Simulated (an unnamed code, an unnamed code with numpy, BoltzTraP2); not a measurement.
## NaTlI2 (invented, CuAu-ordered zincblende type): hole mobility against temperature, fitted and tested on a withheld row

System: NaTlI2 (invented, CuAu-ordered zincblende type), 1 Na, 1 Tl and 2 I in the cell, space group P-4m2. Cell as run: a = 5.215, b = 5.215, c = 7.449 Å, angles 90.0, 90.0, 90.0°, 4 atoms. From the study “NaTlI2 (invented, CuAu-ordered zincblende type): polar coupling, polarons and model mobilities”.

Method: DFT PBEsol, scalar-relativistic, plane waves, PAW (unnamed code). Settings shared by all rows: cutoff 420 eV. The continuum model cannot tell whether a carrier traps itself on a few atoms, as holes do in many halides and oxides. These are closed-form models on parabolic, isotropic bands, good for trends. They leave out intervalley, optical deformation and piezoelectric scattering, so where polar coupling is weak the mobilities can be several times too high, for holes up to ten times. Semilocal functionals usually give gaps that are too small, and light masses that are too light along with them. Spin–orbit coupling is left out, which can shift and split bands of the heavier elements.

Polar modes alone.

The table, with one value held back:

```
temperature (K)  hole mobility (cm²/Vs)
            100                    8.96
            150                    6.44
            200                    5.60
            300                       ?
            400                    4.50
            500                    4.23
            700                    3.84
```

Choose a law, fit it, and give the withheld hole mobility (temperature = 300 K).

**Law.** Phonon-limited mobilities often follow a power of the temperature over a limited range, a straight line of ln μ against ln T. Only rows from 200 K up are used. In symbols, ln μ = c0 + c1 ln T, with hole mobility in cm²/Vs.

**Fit.** Least squares on 4 rows: the means are 6.01388 for ln T and 1.50365 for ln μ; the sums about the means are Sxx = 0.841449 and Sxy = -0.254125. So c1 = Sxy/Sxx = -0.30201 and c0 = 1.50365 − c1 × 6.01388 = 3.3199.

```
temperature (K)    ln T    ln μ  computed    fit  computed − fit
            200  5.2983  1.7228      5.60  5.583           0.017
            400  5.9915  1.5041      4.50  4.529          -0.029
            500  6.2146  1.4422      4.23  4.233          -0.003
            700  6.5511  1.3455      3.84  3.824           0.016
```

The exponent is c1 = -0.302, so μ goes as T^-0.3 over this range.

**Prediction.** At temperature = 300 K, ln T = 5.7038, the fit gives ln μ = 1.5973, so the law predicts 4.940 cm²/Vs. The computed value is 4.88 cm²/Vs, 0.060 below the prediction (1.2 % of it). The row lies between fitted rows, so this is an interpolation.

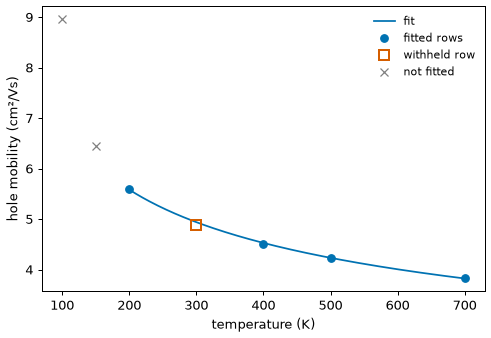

The rows, the fitted law and the withheld row.

Measured cost of this study's runs, whether or not they are used above (PBEsol, NaTlI2, 4 atoms), all on 2 threads of Intel Xeon Platinum 8375C at 2.90GHz (Ice Lake), shared host:

| program | run | k-mesh | cutoff | dense mesh | runs | wall time |
| --- | --- | --- | --- | --- | --- | --- |
| unnamed code | SCF | 4×4×4 | 420 eV | – | 2 | 3 to 3.1 s each |
| unnamed code | cell relaxation | 4×4×4 | 420 eV | – | 1 | 18 s |
| unnamed code | cell relaxation | 6×6×4 | 420 eV | – | 2 | 27 to 29 s each |
| unnamed code | SCF | 6×6×4 | 420 eV | – | 2 | 8.8 to 15 s each |
| unnamed code | SCF, dense-mesh levels and bands, from a saved state | 6×6×4 | 420 eV | 12×12×8 | 1 | 35 s |
| unnamed code | SCF and states at listed k-points, from a saved state | 6×6×4 | 420 eV | – | 3 | 9 to 51 s each |
| BoltzTraP2 | BoltzTraP2 interpolation and integration | – | – | 12×12×8 | 1 | 5.5 s |
| unnamed code | relaxation of atoms and states at listed k-points | 4×4×4 | 420 eV | – | 6 | 12 to 17 s each |
| unnamed code | DFPT phonons | 6×6×4 | 420 eV | – | 1 | 3 min |

[Launcher and loader lines and one remark on files are left out of these logs.]

[Logs are printed without paths, hosts, clocks, repeated set-up lines and the standing remarks that a program may print on its own settings, such as how far it seeks lower states.]

[Hosts, paths, dates, database ids (printed as entryN), source tags and the programs' standing remarks are cut or masked in the printed files.]
